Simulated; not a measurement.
# LiIrF5: a short molecular-dynamics run, part 2 of 2

A trajectory of LiIrF5, a defect cell with 7 atoms that was not relaxed first: 20 steps of 1.5 fs under a Nosé-Hoover thermostat at 2000 K.

DFT PBE+U, plane waves, PAW, scalar-relativistic, no spin polarisation.

## Step 4: The trajectory

One step in 2; energies are changes from step 0; msd is the mean square displacement from the start, the centre of mass held:

```
time (fs)  T (K)  potential energy change (meV/atom)  conserved energy change (meV/atom)  msd Li (Å²)  msd F (Å²)  msd Ir (Å²)
      0.0   2000                                 0.0                                0.00        0.000       0.000        0.000
      3.0   1863                                15.2                                0.03        0.006       0.002        0.000
      6.0   1704                                32.9                                0.05        0.024       0.008        0.000
      9.0   1547                                50.4                                0.12        0.054       0.018        0.000
     12.0   1437                                62.9                                0.21        0.092       0.029        0.000
     15.0   1427                                64.1                                0.21        0.133       0.042        0.001
     18.0   1517                                54.3                                0.03        0.174       0.056        0.001
     21.0   1619                                43.2                               -0.14        0.218       0.070        0.002
     24.0   1656                                39.7                               -0.07        0.271       0.084        0.004
     27.0   1660                                40.0                                0.15        0.337       0.096        0.005
     30.0   1732                                32.6                                0.21        0.415       0.108        0.007
```

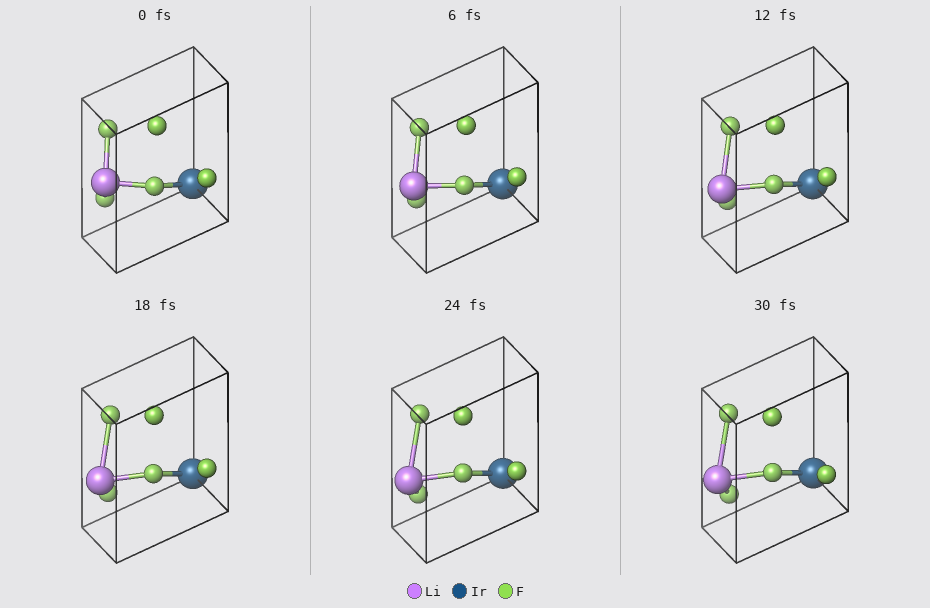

The system at six times, viewed slightly off an axis. Each atom of the cell is drawn once. Atoms are followed across the cell's faces. Sticks are the contacts of the first frame, kept unless stretched by 40 %.

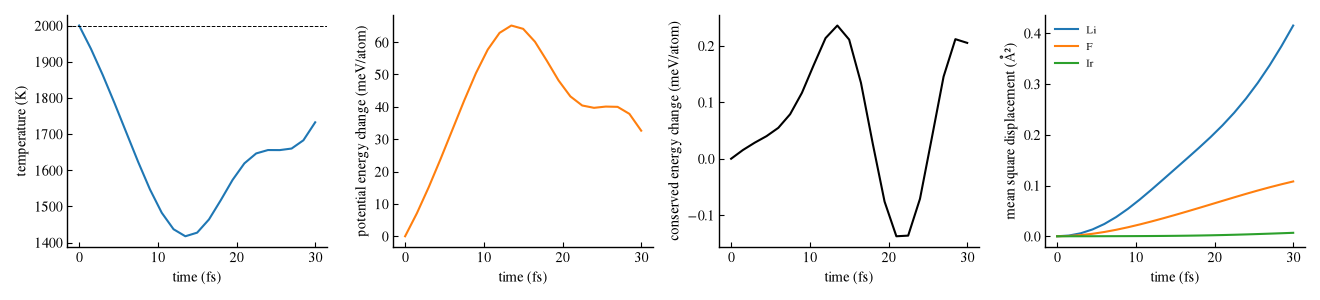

Time series of the run, each on its own scale. The dashed line is the set temperature.

## Step 5: Snapshots as a file

Positions (Å) and forces (eV/Å):

```xyz
7
Lattice="2.580 4.414 -0.003 -2.599 4.425 0.016 -2.610 1.485 4.584" Properties=species:S:1:pos:R:3:forces:R:3 pbc="T T T" time_fs=3.0 T=1863 dE=0.1062
Li   -0.054    2.989    2.187   -0.226   -0.704   -0.115
Ir    0.042    8.648    0.014   -3.273    4.692    2.179
F    -1.756    2.838    3.550    0.232   -1.602   -0.012
F    -1.627    5.844    3.535    0.729   -0.149   -0.101
F    -1.033    7.547    1.310    1.212    0.166   -0.912
F    -1.030    4.269    1.182    0.544   -0.353    0.149
F    -0.750    1.460    1.045    0.783   -2.049   -1.188
7
Lattice="2.580 4.414 -0.003 -2.599 4.425 0.016 -2.610 1.485 4.584" Properties=species:S:1:pos:R:3:forces:R:3 pbc="T T T" time_fs=7.5 T=1623 dE=0.2933
Li    0.028    2.929    2.126   -0.790   -0.619    0.184
Ir    0.048    8.652    0.016   -3.320    4.505    2.158
F    -1.770    2.914    3.584    0.123   -2.115    0.082
F    -1.635    5.807    3.546    0.851   -0.057   -0.130
F    -1.092    7.483    1.296    2.176    0.664   -1.380
F    -1.031    4.281    1.215    0.266   -0.409   -0.056
F    -0.769    1.451    0.982    0.694   -1.969   -0.858
7
Lattice="2.580 4.414 -0.003 -2.599 4.425 0.016 -2.610 1.485 4.584" Properties=species:S:1:pos:R:3:forces:R:3 pbc="T T T" time_fs=12.0 T=1437 dE=0.4400
Li    0.087    2.852    2.070   -1.486   -0.568    0.603
Ir    0.052    8.661    0.020   -2.982    3.983    1.940
F    -1.782    2.969    3.620    0.098   -2.424    0.039
F    -1.633    5.771    3.555    0.850    0.059   -0.218
F    -1.129    7.427    1.268    3.061    1.013   -1.734
F    -1.030    4.289    1.246   -0.007   -0.454   -0.276
F    -0.780    1.421    0.910    0.466   -1.609   -0.354
7
Lattice="2.580 4.414 -0.003 -2.599 4.425 0.016 -2.610 1.485 4.584" Properties=species:S:1:pos:R:3:forces:R:3 pbc="T T T" time_fs=15.0 T=1427 dE=0.4488
Li    0.105    2.792    2.041   -1.650   -0.525    0.733
Ir    0.053    8.669    0.024   -2.544    3.302    1.656
F    -1.789    2.992    3.643    0.131   -2.522   -0.059
F    -1.628    5.746    3.560    0.779    0.150   -0.316
F    -1.136    7.395    1.240    3.280    1.161   -1.739
F    -1.028    4.292    1.266   -0.159   -0.470   -0.403
F    -0.785    1.392    0.860    0.164   -1.096    0.128
7
Lattice="2.580 4.414 -0.003 -2.599 4.425 0.016 -2.610 1.485 4.584" Properties=species:S:1:pos:R:3:forces:R:3 pbc="T T T" time_fs=18.0 T=1517 dE=0.3800
Li    0.102    2.725    2.021   -1.399   -0.428    0.627
Ir    0.052    8.678    0.029   -1.898    2.246    1.223
F    -1.796    3.003    3.667    0.202   -2.534   -0.202
F    -1.618    5.723    3.563    0.652    0.248   -0.447
F    -1.129    7.368    1.204    3.043    1.208   -1.459
F    -1.028    4.292    1.284   -0.274   -0.473   -0.498
F    -0.789    1.358    0.810   -0.327   -0.267    0.757
7
Lattice="2.580 4.414 -0.003 -2.599 4.425 0.016 -2.610 1.485 4.584" Properties=species:S:1:pos:R:3:forces:R:3 pbc="T T T" time_fs=22.5 T=1646 dE=0.2829
Li    0.067    2.615    2.005   -0.638   -0.178    0.253
Ir    0.050    8.695    0.037   -0.515   -0.037    0.313
F    -1.805    2.999    3.700    0.363   -2.361   -0.473
F    -1.599    5.689    3.564    0.375    0.397   -0.687
F    -1.093    7.338    1.138    2.229    1.077   -0.733
F    -1.029    4.289    1.307   -0.366   -0.460   -0.572
F    -0.799    1.306    0.743   -1.449    1.562    1.899
7
Lattice="2.580 4.414 -0.003 -2.599 4.425 0.016 -2.610 1.485 4.584" Properties=species:S:1:pos:R:3:forces:R:3 pbc="T T T" time_fs=27.0 T=1660 dE=0.2800
Li    0.014    2.500    1.997   -0.059    0.087    0.023
Ir    0.047    8.711    0.045    0.892   -2.334   -0.505
F    -1.810    2.970    3.728    0.569   -1.885   -0.776
F    -1.576    5.660    3.558    0.063    0.524   -0.927
F    -1.033    7.319    1.065    1.469    0.757   -0.028
F    -1.035    4.281    1.323   -0.365   -0.438   -0.571
F    -0.824    1.270    0.695   -2.570    3.290    2.784
7
Lattice="2.580 4.414 -0.003 -2.599 4.425 0.016 -2.610 1.485 4.584" Properties=species:S:1:pos:R:3:forces:R:3 pbc="T T T" time_fs=30.0 T=1732 dE=0.2284
Li   -0.023    2.424    1.992    0.143    0.230    0.006
Ir    0.046    8.720    0.051    1.276   -3.064   -0.632
F    -1.810    2.940    3.743    0.731   -1.349   -0.998
F    -1.560    5.643    3.549   -0.110    0.591   -1.044
F    -0.985    7.310    1.015    1.048    0.431    0.380
F    -1.040    4.273    1.331   -0.318   -0.415   -0.543
F    -0.854    1.264    0.678   -2.769    3.577    2.831
```

## Step 6: Summary of results

The summary covers parts 1 to 2.

```
                              quantity                             value
                                length                20 steps of 1.5 fs
      temperature, first and last step                   2000 and 1732 K
              temperature, second half  mean 1603 K, from 1427 to 1732 K
         potential energy, second half       +46 meV/atom from the start
largest change of the conserved energy                     0.24 meV/atom
 mean square displacement, second half    Li 0.256, F 0.076, Ir 0.003 Å²
```

What this shows: Against a set 2000 K the second half averages 1603 K, going from 1427 to 1732 K over that half; 46 meV/atom has gone into potential energy, and a thermostat that acts over some 100 fs has not made it up in 30 fs. The conserved energy strays from its start by at most 0.24 meV/atom, 0.1 % of the mean kinetic energy, which is good for a step of 1.5 fs. The farthest move is 0.64 Å against a mean nearest distance of 2.0 Å: a large displacement, and the run is too short to tell whether atoms leave their places. Settings off the usual here: scf.mixing.algorithm, scf.mixing.beta, scf.mixing.ndim, hamiltonian.hubbard, basis.ecutrho_ratio. Averages from a run of 30 fs with 7 atoms are rough. The k-mesh is coarse.

Time and hardware: the run behind this (7 atoms in its input) took 1.7 min of wall time on 2 threads (processor not recorded). Command: `dft run input.yaml --threads 2 --pin off --max-ram 2560MiB --backend cpu --events-out ev --progress --plain --runs-dir out`. The program was a development build.
